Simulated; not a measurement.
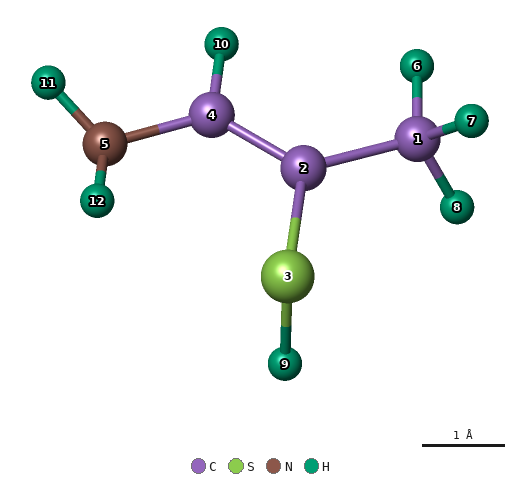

Starting structure of C3H7NS. A ball-and-stick model, seen at a tilt.

The start comes from PBE-D4/def2-SVP.

These are results of RKS PBE0-D4/def2-TZVP, not measurements.

The input:
```yaml
crystal:
  periodic: [false, false, false]
  atoms:
    - {symbol: C, position_ang: [-1.324466, -0.489172, 1.046270]}
    - {symbol: C, position_ang: [-0.206948, -0.301982, 0.061075]}
    - {symbol: S, position_ang: [0.482440, -1.763413, -0.718049]}
    - {symbol: C, position_ang: [0.287207, 0.917331, -0.303014]}
    - {symbol: N, position_ang: [1.385374, 1.148798, -1.098745]}
    - {symbol: H, position_ang: [-1.725366, 0.489193, 1.384760]}
    - {symbol: H, position_ang: [-2.162811, -1.074813, 0.611647]}
    - {symbol: H, position_ang: [-0.990040, -1.044606, 1.951158]}
    - {symbol: H, position_ang: [1.415819, -2.090394, 0.231383]}
    - {symbol: H, position_ang: [-0.185320, 1.823416, 0.116486]}
    - {symbol: H, position_ang: [1.392093, 2.013499, -1.640350]}
    - {symbol: H, position_ang: [1.709117, 0.317143, -1.608521]}
basis:
  gaussian: {orbitals: def2-TZVP}
hamiltonian: {xc: pbe0, dispersion: d4}
relax: {f_tol: 0.005, max_steps: 150}
```

Command:
```bash
dft run in.yaml --threads 4 --pin off --events-out ev --progress --plain --max-ram 10444MiB
```

Q: Predict the outcome.

A: H9 moves most after the best rigid fit: 0.063 Å. By element the largest moves are H 0.063 Å, C 0.023 Å, S 0.021 Å, N 0.018 Å. Among the contacts that change: C2–S3 1.794 → 1.770 Å, C2–C4 1.365 → 1.342 Å, S3–H9 1.371 → 1.348 Å, C1–H8 1.113 → 1.095 Å. After 8 geometry steps the energy has fallen by 1.48 kcal/mol. Largest force component: 0.62 eV/Å at the start, 0.0041 eV/Å at the end.

Final geometry:

```xyz
12

C    -1.3061   -0.4823    1.0350
C    -0.1909   -0.3074    0.0581
S     0.4868   -1.7565   -0.6992
C     0.2846    0.8955   -0.2990
N     1.3676    1.1477   -1.0983
H    -1.6915    0.4879    1.3607
H    -2.1326   -1.0519    0.6004
H    -0.9786   -1.0282    1.9263
H     1.3638   -2.1044    0.2634
H    -0.1854    1.7826    0.1188
H     1.3582    2.0123   -1.6113
H     1.7011    0.3496   -1.6206
```

The end point in the same view:

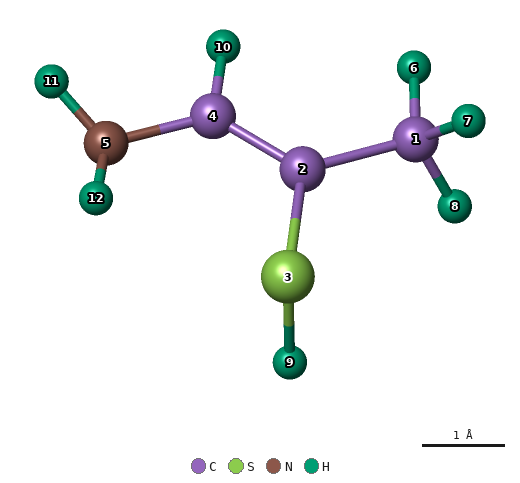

Time and hardware: the PBE0-D4/def2-TZVP relaxation behind this (12 atoms in its input) needed 30 s (wall time) on 4 threads of Arm Neoverse V1. The host was shared, so the time is rough. The program was a development build.
